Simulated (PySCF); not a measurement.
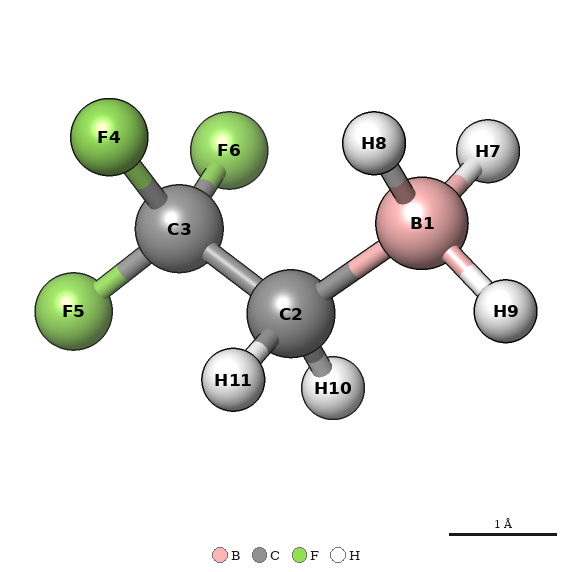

Atoms carry their numbers in the input. Charge −1, singlet. The geometry was computed by an optimisation with PBE0-D3(BJ)/def2-SVP. No frequency run is at hand to confirm it as a minimum.

What are the angles C2–B1–H7, C2–B1–H8, C2–B1–H9, B1–C2–C3, B1–C2–H10, C3–C2–H10, C2–C3–F4, C2–C3–F5, C2–C3–F6, F4–C3–F5, F4–C3–F6, F5–C3–F6?

| angle | degrees |
| --- | --- |
| C2–B1–H7 | 110.6 |
| C2–B1–H8 | 110.6 |
| C2–B1–H9 | 107.9 |
| B1–C2–C3 | 116.8 |
| B1–C2–H10 | 111.0 |
| C3–C2–H10 | 105.5 |
| C2–C3–F4 | 113.8 |
| C2–C3–F5 | 113.1 |
| C2–C3–F6 | 113.8 |
| F4–C3–F5 | 104.5 |
| F4–C3–F6 | 106.2 |
| F5–C3–F6 | 104.5 |

Timing: the PBE0-D3(BJ)/def2-SVP geometry optimisation behind this (11 atoms in its input) took 22 s of wall time on one thread (processor not recorded).
